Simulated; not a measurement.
# Dielectric response of MgO (001) films, part 4 of 6

How well do thin rocksalt MgO (001) films screen a perpendicular field?

Plane-wave DFT, PBEsol, built-in PAW (the session's first sound run).

So far. Step 19 (Response with the atoms held, 10 atoms, units 5): The induced dipole is that of a conductor 8.29 Å thick. Step 20 (Relaxing in the field, 10 atoms, units 5, field 0.05 …): The dipole is 0.0259 e·Å, and the gap on the mesh 3.682 eV.

**21. Field on, atoms free, 10 atoms, units 5, field -0.05 V/Å**

The opposite sign, again from the field-free geometry; the difference of the two cancels what relaxes without a field.

The input, input.yaml:

```yaml
crystal:
  lattice:
    - [2.97691955, 0.0, 0.0]
    - [0.0, 2.97691955, 0.0]
    - [0.0, 0.0, 26.42]
  atoms:
    - { symbol: Mg, position: [0.5, 0.5, 0.341258854] }
    - { symbol: O, position: [0.0, 0.0, 0.3394926225] }
    - { symbol: Mg, position: [0.0, 0.0, 0.4200513113] }
    - { symbol: O, position: [0.5, 0.5, 0.4203425703] }
    - { symbol: Mg, position: [0.5, 0.5, 0.5] }
    - { symbol: O, position: [0.0, 0.0, 0.5] }
    - { symbol: Mg, position: [0.0, 0.0, 0.5799486887] }
    - { symbol: O, position: [0.5, 0.5, 0.5796574298] }
    - { symbol: Mg, position: [0.5, 0.5, 0.658741146] }
    - { symbol: O, position: [0.0, 0.0, 0.6605073774] }
kpoints:
  mp_grid: { grid: [10, 10, 1] }
hamiltonian:
  xc: pbesol
scf:
  occupations: { method: fixed }
  convergence: { dr2_threshold: 1.0e-10 }
efield:
  axis: 3
  dipole_correction: true
  ramp_position: 0.97
  ramp_width: 0.06
  amplitude: -0.05
relax:
  f_tol: 0.0006
  max_steps: 70
output:
  write_potential: true
  write_density: true
  volumetric_format: npy
```

Command:

```console
dft run input.yaml --threads 4 --pin off --max-ram 16384MiB --backend cpu --events-out ev --progress --plain --runs-dir out
```

Numbers of over 12 decimals in the logs are rounded to 6 here.

The program printed:

```text
[...]
Crystal: 10 atoms, lattice volume = 234.135 Å³
Basis set: ecut = 420 eV, 4453 PW (Γ), exchange–correlation on 40×40×360 points (8 copies of the dense FFT grid, shifted against one another)
Bands: 50, of which v1, the nominal top of the filled ones, is band 40 counted from 1 (39 counted from 0)
Symmetry: 8 space group operations
k-points: 21 of 100
[...]
- { symbol: Mg, position: [0.5, 0.5, 0.341198] }
    - { symbol: O, position: [0, 0.0, 0.339523] }
    - { symbol: Mg, position: [0, 0.0, 0.420004] }
    - { symbol: O, position: [0.5, 0.5, 0.420360] }
    - { symbol: Mg, position: [0.5, 0.5, 0.499963] }
    - { symbol: O, position: [0, 0.0, 0.500033] }
    - { symbol: Mg, position: [0, 0.0, 0.579927] }
    - { symbol: O, position: [0.5, 0.5, 0.579697] }
    - { symbol: Mg, position: [0.5, 0.5, 0.658720] }
    - { symbol: O, position: [0, 0.0, 0.660576] }
[key lines of the parts left out:]
SCF converged after 5 iterations
Free energy (F): -12378.238210 eV
Fermi energy:    0.036772 eV
Dipole field:    D = -0.020036 V/Å  (p = -0.025925 e·Å, saw-weighted, corrected)
```

Elapsed: 16 s, on 4 threads of Arm Neoverse V2, shared host; peak memory 0.53 GiB; 63 s of CPU time.

No atom moved by 0.005 Å in the relaxation.

The relaxation took 4 steps and lowered the energy by 1.4e-4 eV; the largest force on the free atoms ends at 2.4e-4 eV/Å.

The dipole is -0.0259 e·Å, and the gap on the mesh 3.682 eV.

**22. Response with the atoms relaxed, 10 atoms, units 5**

This step: plane-wave DFT, PBEsol, built-in PAW; response to a field along the normal, atoms relaxed.

Local field over the applied field, running mean. From the potentials at -0.05 and 0.05 V/Å; running mean over 2.105 Å, taken twice. The local field over applied field by z:

```csv
z (Å),local field over applied field
5,0.993
6,0.950
7,0.747
8,0.356
9,0.0830
10,0.0437
11,0.0766
12,0.101
13,0.0959
14,0.0975
15,0.0936
16,0.0635
17,0.0354
18,0.214
19,0.596
20,0.888
21,0.983
22,0.998
```

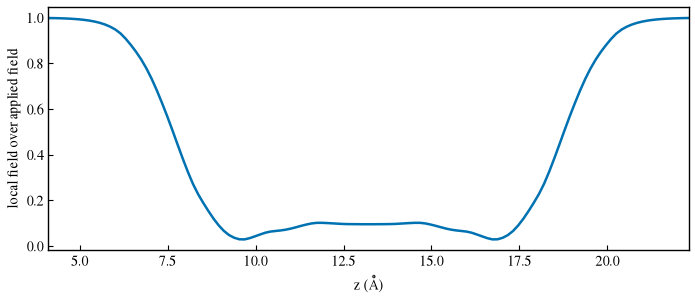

Local field over applied field, plotted against z.

The induced dipole is that of a conductor 10.59 Å thick.

**23. Relaxing the film, 12 atoms, units 6**

This step: plane-wave DFT, PBEsol, built-in PAW.

System of this step: MgO (001), 6 units. The cell holds 12 atoms: 6 Mg and 6 O. Cell: a = 2.977 Å, b = 2.977 Å, c = 28.525 Å, α = 90.0°, β = 90.0°, γ = 90.0°. It derives from MgO (rocksalt MgO). Vacuum lies along c.

The next thickness, treated alike, so that differences show the interior and the faces cancel.

The input, input.yaml:

```yaml
crystal:
  lattice:
    - [2.97691955, 0.0, 0.0]
    - [0.0, 2.97691955, 0.0]
    - [0.0, 0.0, 28.525]
  atoms:
    - { symbol: Mg, position: [0.5, 0.5, 0.3155127082] }
    - { symbol: O, position: [0.0, 0.0, 0.3155127082] }
    - { symbol: Mg, position: [0.0, 0.0, 0.3893076249] }
    - { symbol: O, position: [0.5, 0.5, 0.3893076249] }
    - { symbol: Mg, position: [0.5, 0.5, 0.4631025416] }
    - { symbol: O, position: [0.0, 0.0, 0.4631025416] }
    - { symbol: Mg, position: [0.0, 0.0, 0.5368974584] }
    - { symbol: O, position: [0.5, 0.5, 0.5368974584] }
    - { symbol: Mg, position: [0.5, 0.5, 0.6106923751] }
    - { symbol: O, position: [0.0, 0.0, 0.6106923751] }
    - { symbol: Mg, position: [0.0, 0.0, 0.6844872918] }
    - { symbol: O, position: [0.5, 0.5, 0.6844872918] }
kpoints:
  mp_grid: { grid: [10, 10, 1] }
hamiltonian:
  xc: pbesol
scf:
  occupations: { method: fixed }
  convergence: { dr2_threshold: 1.0e-09 }
efield:
  axis: 3
  dipole_correction: true
  ramp_position: 0.97
  ramp_width: 0.06
relax:
  f_tol: 0.003
  max_steps: 100
output:
  write_potential: true
  write_density: true
  volumetric_format: npy
```

The program printed:

```text
[...]
Crystal: 12 atoms, lattice volume = 252.790 Å³
Basis set: ecut = 420 eV, 4763 PW (Γ), exchange–correlation on 40×40×384 points (8 copies of the dense FFT grid, shifted against one another)
Bands: 60, of which v1, the nominal top of the filled ones, is band 48 counted from 1 (47 counted from 0)
Symmetry: 8 space group operations
k-points: 21 of 100
[...]
- { symbol: Mg, position: [0.5, 0.5, 0.463077] }
    - { symbol: O, position: [-1.4815041562531264e-19, 0.0, 0.463023] }
    - { symbol: Mg, position: [0, 0.0, 0.536923] }
    - { symbol: O, position: [0.5, 0.5, 0.536977] }
    - { symbol: Mg, position: [0.5, 0.5, 0.611009] }
    - { symbol: O, position: [0, 0.0, 0.610728] }
    - { symbol: Mg, position: [-9.358500830357804e-19, 0.0, 0.683985] }
    - { symbol: O, position: [0.5, 0.5, 0.685622] }
[key lines of the parts left out:]
SCF converged after 7 iterations
Free energy (F): -14854.108832 eV
Fermi energy:    0.627522 eV
Dipole field:    D = 0.000000 V/Å  (p = 0.000000 e·Å, saw-weighted, corrected)
Work function:   Φ+ = 5.2624 eV   Φ− = 5.2624 eV
```

It took 22 s on 4 threads; peak memory 0.61 GiB.

The steps of the relaxation:

```csv
step,energy less that of the first step (eV),largest force component (eV/Å)
1,0.0000,0.4434
2,-0.0190,0.0966
3,-0.0202,0.0150
4,-0.0203,0.0006
```

The run keeps the 8 symmetry operations that it works with, so distortions that break them were not tested.

The atoms that moved most (Å):

```csv
atom,dx,dy,dz,length
O2,0.000,0.000,-0.032,0.032
O12,0.000,0.000,0.032,0.032
Mg11,0.000,0.000,-0.014,0.014
Mg1,0.000,0.000,0.014,0.014
Mg9,0.000,0.000,0.009,0.009
Mg3,0.000,0.000,-0.009,0.009
```

The relaxed structure:

```cif
data_structure
_symmetry_space_group_name_H-M 'P 1'
_symmetry_Int_Tables_number 1
_cell_length_a 2.9769
_cell_length_b 2.9769
_cell_length_c 28.5250
_cell_angle_alpha 90.000
_cell_angle_beta 90.000
_cell_angle_gamma 90.000
_cell_volume 252.79
loop_
_atom_site_label
_atom_site_type_symbol
_atom_site_fract_x
_atom_site_fract_y
_atom_site_fract_z
_atom_site_occupancy
Mg1 Mg 0.50000 0.50000 0.31602 1
O2 O 0.00000 0.00000 0.31438 1
Mg3 Mg 0.00000 0.00000 0.38899 1
O4 O 0.50000 0.50000 0.38927 1
Mg5 Mg 0.50000 0.50000 0.46308 1
O6 O 0.00000 0.00000 0.46302 1
Mg7 Mg 0.00000 0.00000 0.53692 1
O8 O 0.50000 0.50000 0.53698 1
Mg9 Mg 0.50000 0.50000 0.61101 1
O10 O 0.00000 0.00000 0.61073 1
Mg11 Mg 0.00000 0.00000 0.68398 1
O12 O 0.50000 0.50000 0.68562 1
```

The relaxation took 4 steps and lowered the energy by 0.020 eV; the largest force on the free atoms ends at 6.1e-4 eV/Å.

The gap is 3.73 eV, with the valence edge 5.26 eV and the conduction edge 1.54 eV under the upper vacuum level.

**24. The relaxed film, single point, 12 atoms, units 6**

The next thickness, treated alike, so that differences show the interior and the faces cancel.

input.yaml, the sections that differ from step 23:

```yaml
crystal:
  lattice:
    - [2.97691955, 0.0, 0.0]
    - [0.0, 2.97691955, 0.0]
    - [0.0, 0.0, 28.525]
  atoms:
    - { symbol: Mg, position: [0.5, 0.5, 0.3160153971] }
    - { symbol: O, position: [0.0, 0.0, 0.3143777168] }
    - { symbol: Mg, position: [0.0, 0.0, 0.3889907126] }
    - { symbol: O, position: [0.5, 0.5, 0.3892721556] }
    - { symbol: Mg, position: [0.5, 0.5, 0.4630772226] }
    - { symbol: O, position: [0.0, 0.0, 0.463022963] }
    - { symbol: Mg, position: [0.0, 0.0, 0.5369227778] }
    - { symbol: O, position: [0.5, 0.5, 0.536977037] }
    - { symbol: Mg, position: [0.5, 0.5, 0.6110092875] }
    - { symbol: O, position: [0.0, 0.0, 0.6107278442] }
    - { symbol: Mg, position: [0.0, 0.0, 0.6839846027] }
    - { symbol: O, position: [0.5, 0.5, 0.6856222829] }
output:
  eigenvalues: true
  write_potential: true
  write_density: true
  volumetric_format: npy
# kpoints, hamiltonian, scf, efield: as in step 23
# relax: removed
```

The program printed:

```text
[...]
Crystal: 12 atoms, lattice volume = 252.790 Å³
Basis set: ecut = 420 eV, 4763 PW (Γ)
Bands: 60, of which v1, the nominal top of the filled ones, is band 48 counted from 1 (47 counted from 0)
Symmetry: 8 space group operations
k-points: 21 of 100
[...]
k-point 0: bands = [... 44 lower, 0.5212, 0.5212, 0.6272, 0.6272, 4.3517, 4.4612, 5.7595, 6.1464, ... 8 higher]
  k-point 1: bands = [... 44 lower, 0.3291, 0.5104, 0.5390, 0.6046, 4.6282, 4.6822, 5.9969, 6.3742, ... 8 higher]
  k-point 2: bands = [... 44 lower, 0.3158, 0.3833, 0.4790, 0.5405, 5.2171, 5.2223, 6.5875, 7.0355, ... 8 higher]
  k-point 20: bands = [... 44 lower, -0.8508, -0.8508, 0.0523, 0.0523, 9.2288, 9.2288, 9.8430, 9.8430, ... 8 higher]
[key lines of the parts left out:]
SCF converged after 10 iterations
Free energy (F): -14854.108872 eV
Fermi energy:    0.627195 eV
Dipole field:    D = -0.000000 V/Å  (p = -0.000000 e·Å, saw-weighted, corrected)
Work function:   Φ+ = 5.2630 eV   Φ− = 5.2629 eV
```

Elapsed: 8.5 s, on 4 threads; peak memory 0.72 GiB; 33 s of CPU time.

The gap is 3.72 eV, with the valence edge 5.26 eV and the conduction edge 1.54 eV under the upper vacuum level.

**25. Atoms held, 12 atoms, units 6, field 0.05 V/Å**

input.yaml, as its differences from that of step 24:

```diff
@@ -24,3 +24,3 @@
   occupations: { method: fixed }
-  convergence: { dr2_threshold: 1.0e-09 }
+  convergence: { dr2_threshold: 1.0e-10 }
 efield:
@@ -30,4 +30,4 @@
   ramp_width: 0.06
+  amplitude: 0.05
 output:
-  eigenvalues: true
   write_potential: true
```

The program printed:

```text
[...]
Crystal: 12 atoms, lattice volume = 252.790 Å³
Basis set: ecut = 420 eV, 4763 PW (Γ)
Bands: 60, of which v1, the nominal top of the filled ones, is band 48 counted from 1 (47 counted from 0)
Symmetry: 8 space group operations
k-points: 21 of 100
[...]
k-point 0: bands = [... 44 lower, 0.5048, 0.5048, 0.6509, 0.6509, 4.2771, 4.5318, 5.6826, 6.0954, ... 8 higher]
  k-point 1: bands = [... 44 lower, 0.3308, 0.4912, 0.5471, 0.6312, 4.5287, 4.7780, 5.9062, 6.3418, ... 8 higher]
  k-point 2: bands = [... 44 lower, 0.3039, 0.4006, 0.4486, 0.5782, 5.0876, 5.3486, 6.4807, 7.0262, ... 8 higher]
  k-point 20: bands = [... 44 lower, -0.8550, -0.8378, -0.0263, 0.1308, 9.1338, 9.3234, 9.8395, 9.8395, ... 8 higher]
[key lines of the parts left out:]
SCF converged after 13 iterations
Free energy (F): -14854.109469 eV
Fermi energy:    0.650887 eV
Dipole field:    D = 0.017091 V/Å  (p = 0.023877 e·Å, saw-weighted, corrected)
```

Wall time 9.7 s (4 threads); peak memory 0.65 GiB.

The dipole is 0.0239 e·Å, and the gap on the mesh 3.626 eV.

**26. Atoms held, 12 atoms, units 6, field -0.05 V/Å**

input.yaml, as its differences from that of step 25:

```diff
@@ -30,3 +30,3 @@
   ramp_width: 0.06
-  amplitude: 0.05
+  amplitude: -0.05
 output:
```

The program printed:

```text
[...]
Crystal: 12 atoms, lattice volume = 252.790 Å³
Basis set: ecut = 420 eV, 4763 PW (Γ)
Bands: 60, of which v1, the nominal top of the filled ones, is band 48 counted from 1 (47 counted from 0)
Symmetry: 8 space group operations
k-points: 21 of 100
[...]
k-point 0: bands = [... 44 lower, 0.5048, 0.5048, 0.6509, 0.6509, 4.2771, 4.5318, 5.6826, 6.0954, ... 8 higher]
  k-point 1: bands = [... 44 lower, 0.3308, 0.4912, 0.5471, 0.6312, 4.5287, 4.7780, 5.9062, 6.3418, ... 8 higher]
  k-point 2: bands = [... 44 lower, 0.3039, 0.4006, 0.4486, 0.5782, 5.0876, 5.3486, 6.4807, 7.0262, ... 8 higher]
  k-point 20: bands = [... 44 lower, -0.8550, -0.8378, -0.0263, 0.1308, 9.1338, 9.3234, 9.8395, 9.8395, ... 8 higher]
[key lines of the parts left out:]
SCF converged after 13 iterations
Free energy (F): -14854.109469 eV
Fermi energy:    0.650887 eV
Dipole field:    D = -0.017091 V/Å  (p = -0.023877 e·Å, saw-weighted, corrected)
```

Run time: 9.7 s. Hardware: 4 threads; peak memory 0.68 GiB.

The dipole is -0.0239 e·Å, and the gap on the mesh 3.626 eV.

**27. Response with the atoms held, 12 atoms, units 6**

This step: plane-wave DFT, PBEsol, built-in PAW; response to a field along the normal, atoms held.

Local field over the applied field, running mean. From the potentials at -0.05 and 0.05 V/Å; running mean over 2.105 Å, taken twice. Local field over applied field against z:

```csv
z (Å),local field over applied field
6,0.943
8,0.480
10,0.271
12,0.306
14,0.307
16,0.307
18,0.286
20,0.357
22,0.871
24,0.997
```

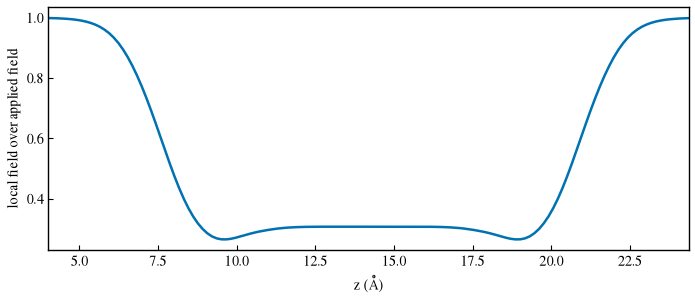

Local field over applied field, plotted against z.

The induced dipole is that of a conductor 9.75 Å thick.

**28. Relaxing the film, 16 atoms, units 8**

This step: plane-wave DFT, PBEsol, built-in PAW.

System of this step: MgO (001), 8 units. The cell holds 16 atoms: 8 Mg and 8 O. Its edges and angles: a = 2.977 Å, b = 2.977 Å, c = 32.735 Å, α = 90.0°, β = 90.0°, γ = 90.0°. It derives from MgO (rocksalt MgO). Vacuum lies along c.

The next thickness, treated alike, so that differences show the interior and the faces cancel.

The input, input.yaml:

```yaml
crystal:
  lattice:
    - [2.97691955, 0.0, 0.0]
    - [0.0, 2.97691955, 0.0]
    - [0.0, 0.0, 32.735]
  atoms:
    - { symbol: Mg, position: [0.5, 0.5, 0.2749350848] }
    - { symbol: O, position: [0.0, 0.0, 0.2749350848] }
    - { symbol: Mg, position: [0.0, 0.0, 0.3392393463] }
    - { symbol: O, position: [0.5, 0.5, 0.3392393463] }
    - { symbol: Mg, position: [0.5, 0.5, 0.4035436078] }
    - { symbol: O, position: [0.0, 0.0, 0.4035436078] }
    - { symbol: Mg, position: [0.0, 0.0, 0.4678478693] }
    - { symbol: O, position: [0.5, 0.5, 0.4678478693] }
    - { symbol: Mg, position: [0.5, 0.5, 0.5321521307] }
    - { symbol: O, position: [0.0, 0.0, 0.5321521307] }
    - { symbol: Mg, position: [0.0, 0.0, 0.5964563922] }
    - { symbol: O, position: [0.5, 0.5, 0.5964563922] }
    - { symbol: Mg, position: [0.5, 0.5, 0.6607606537] }
    - { symbol: O, position: [0.0, 0.0, 0.6607606537] }
    - { symbol: Mg, position: [0.0, 0.0, 0.7250649152] }
    - { symbol: O, position: [0.5, 0.5, 0.7250649152] }
kpoints:
  mp_grid: { grid: [10, 10, 1] }
hamiltonian:
  xc: pbesol
scf:
  occupations: { method: fixed }
  convergence: { dr2_threshold: 1.0e-09 }
efield:
  axis: 3
  dipole_correction: true
  ramp_position: 0.97
  ramp_width: 0.06
relax:
  f_tol: 0.003
  max_steps: 100
output:
  write_potential: true
  write_density: true
  volumetric_format: npy
```

The program printed:

```text
[...]
Crystal: 16 atoms, lattice volume = 290.099 Å³
Basis set: ecut = 420 eV, 5473 PW (Γ), exchange–correlation on 40×40×450 points (8 copies of the dense FFT grid, shifted against one another)
Bands: 80, of which v1, the nominal top of the filled ones, is band 64 counted from 1 (63 counted from 0)
Symmetry: 8 space group operations
k-points: 21 of 100
[...]
- { symbol: O, position: [0.5, 0.5, 0.467805] }
    - { symbol: Mg, position: [0.5, 0.5, 0.532204] }
    - { symbol: O, position: [0, 0.0, 0.532195] }
    - { symbol: Mg, position: [0, 0.0, 0.596578] }
    - { symbol: O, position: [0.5, 0.5, 0.596618] }
    - { symbol: Mg, position: [0.5, 0.5, 0.661132] }
    - { symbol: O, position: [0, 0.0, 0.660888] }
    - { symbol: Mg, position: [0, 0.0, 0.724727] }
    - { symbol: O, position: [0.5, 0.5, 0.726153] }
[key lines of the parts left out:]
SCF converged after 8 iterations
Free energy (F): -19805.851333 eV
Fermi energy:    1.581839 eV
Dipole field:    D = 0.000000 V/Å  (p = 0.000000 e·Å, saw-weighted, corrected)
Work function:   Φ+ = 5.2584 eV   Φ− = 5.2583 eV
```

The job ended after 39 s (4 threads; peak memory 0.78 GiB).

The relaxation took 4 steps and lowered the energy by 0.020 eV; the largest force on the free atoms ends at 0.0011 eV/Å.

The gap is 3.75 eV, with the valence edge 5.26 eV and the conduction edge 1.50 eV under the upper vacuum level.

**29. Single point on the relaxed film, 16 atoms, units 8**

The next thickness, treated alike, so that differences show the interior and the faces cancel.

The input, input.yaml:

```yaml
crystal:
  lattice:
    - [2.97691955, 0.0, 0.0]
    - [0.0, 2.97691955, 0.0]
    - [0.0, 0.0, 32.735]
  atoms:
    - { symbol: Mg, position: [0.5, 0.5, 0.2752733484] }
    - { symbol: O, position: [0.0, 0.0, 0.2738469826] }
    - { symbol: Mg, position: [0.0, 0.0, 0.3388675852] }
    - { symbol: O, position: [0.5, 0.5, 0.3391119751] }
    - { symbol: Mg, position: [0.5, 0.5, 0.4034223067] }
    - { symbol: O, position: [0.0, 0.0, 0.4033824964] }
    - { symbol: Mg, position: [0.0, 0.0, 0.4677961453] }
    - { symbol: O, position: [0.5, 0.5, 0.4678049906] }
    - { symbol: Mg, position: [0.5, 0.5, 0.532203855] }
    - { symbol: O, position: [0.0, 0.0, 0.5321950096] }
    - { symbol: Mg, position: [0.0, 0.0, 0.5965776935] }
    - { symbol: O, position: [0.5, 0.5, 0.5966175037] }
    - { symbol: Mg, position: [0.5, 0.5, 0.6611324147] }
    - { symbol: O, position: [0.0, 0.0, 0.6608880248] }
    - { symbol: Mg, position: [0.0, 0.0, 0.7247266514] }
    - { symbol: O, position: [0.5, 0.5, 0.7261530171] }
kpoints:
  mp_grid: { grid: [10, 10, 1] }
hamiltonian:
  xc: pbesol
scf:
  occupations: { method: fixed }
  convergence: { dr2_threshold: 1.0e-09 }
efield:
  axis: 3
  dipole_correction: true
  ramp_position: 0.97
  ramp_width: 0.06
output:
  eigenvalues: true
  write_potential: true
  write_density: true
  volumetric_format: npy
```

The program printed:

```text
[...]
Crystal: 16 atoms, lattice volume = 290.099 Å³
Basis set: ecut = 420 eV, 5473 PW (Γ)
Bands: 80, of which v1, the nominal top of the filled ones, is band 64 counted from 1 (63 counted from 0)
Symmetry: 8 space group operations
k-points: 21 of 100
[...]
k-point 0: bands = [... 60 lower, 1.5158, 1.5158, 1.5818, 1.5818, 5.3365, 5.3750, 6.6056, 6.9564, ... 12 higher]
  k-point 1: bands = [... 60 lower, 1.4005, 1.4998, 1.5127, 1.5571, 5.5995, 5.6148, 6.9164, 7.1631, ... 12 higher]
  k-point 2: bands = [... 60 lower, 1.3247, 1.3348, 1.4544, 1.4878, 6.1719, 6.1741, 7.5715, 7.8540, ... 12 higher]
  k-point 20: bands = [... 60 lower, 0.1599, 0.1599, 1.0030, 1.0030, 10.1792, 10.1792, 10.7056, 10.7056, ... 12 higher]
[key lines of the parts left out:]
SCF converged after 10 iterations
Free energy (F): -19805.851403 eV
Fermi energy:    1.581803 eV
Dipole field:    D = 0.000000 V/Å  (p = 0.000000 e·Å, saw-weighted, corrected)
Work function:   Φ+ = 5.2585 eV   Φ− = 5.2584 eV
```

Wall time 15 s (4 threads); peak memory 0.91 GiB.

The gap is 3.75 eV, with the valence edge 5.26 eV and the conduction edge 1.50 eV under the upper vacuum level.

**30. Single point, 16 atoms, units 8, field 0.05 V/Å**

input.yaml, as its differences from that of step 29:

```diff
@@ -28,3 +28,3 @@
   occupations: { method: fixed }
-  convergence: { dr2_threshold: 1.0e-09 }
+  convergence: { dr2_threshold: 1.0e-10 }
 efield:
@@ -34,4 +34,4 @@
   ramp_width: 0.06
+  amplitude: 0.05
 output:
-  eigenvalues: true
   write_potential: true
```

The program printed:

```text
[...]
Crystal: 16 atoms, lattice volume = 290.099 Å³
Basis set: ecut = 420 eV, 5473 PW (Γ)
Bands: 80, of which v1, the nominal top of the filled ones, is band 64 counted from 1 (63 counted from 0)
Symmetry: 8 space group operations
k-points: 21 of 100
[...]
k-point 0: bands = [... 60 lower, 1.4896, 1.4896, 1.6322, 1.6322, 5.2060, 5.5017, 6.5602, 6.8443, ... 12 higher]
  k-point 1: bands = [... 60 lower, 1.3969, 1.4693, 1.5344, 1.6126, 5.4515, 5.7592, 6.8375, 7.0926, ... 12 higher]
  k-point 2: bands = [... 60 lower, 1.3126, 1.3849, 1.4075, 1.5602, 6.0089, 6.3341, 7.4419, 7.8435, ... 12 higher]
  k-point 20: bands = [... 60 lower, 0.1631, 0.1785, 0.8920, 1.1140, 10.0518, 10.3062, 10.6979, 10.6979, ... 12 higher]
[key lines of the parts left out:]
SCF converged after 13 iterations
Free energy (F): -19805.852178 eV
Fermi energy:    1.632243 eV
Dipole field:    D = 0.019349 V/Å  (p = 0.031020 e·Å, saw-weighted, corrected)
```

It took 17 s on 4 threads; peak memory 0.9 GiB; 67 s of CPU time.

The dipole is 0.0310 e·Å, and the gap on the mesh 3.574 eV.

(Continued in part 5 of 6.)

[Logs are printed without paths, hosts, clocks, repeated set-up lines and the standing remarks that a program may print on its own settings, such as how far it seeks lower states.]

[Hosts, paths, dates, database ids (printed as entryN), source tags and the programs' standing remarks are cut or masked in the printed files.]

[Maps of the electrostatic potential energy from the program leave out the sawtooth potential of an applied field or a dipole correction, so their vacuum need not be flat; planar profiles and work functions include it.]
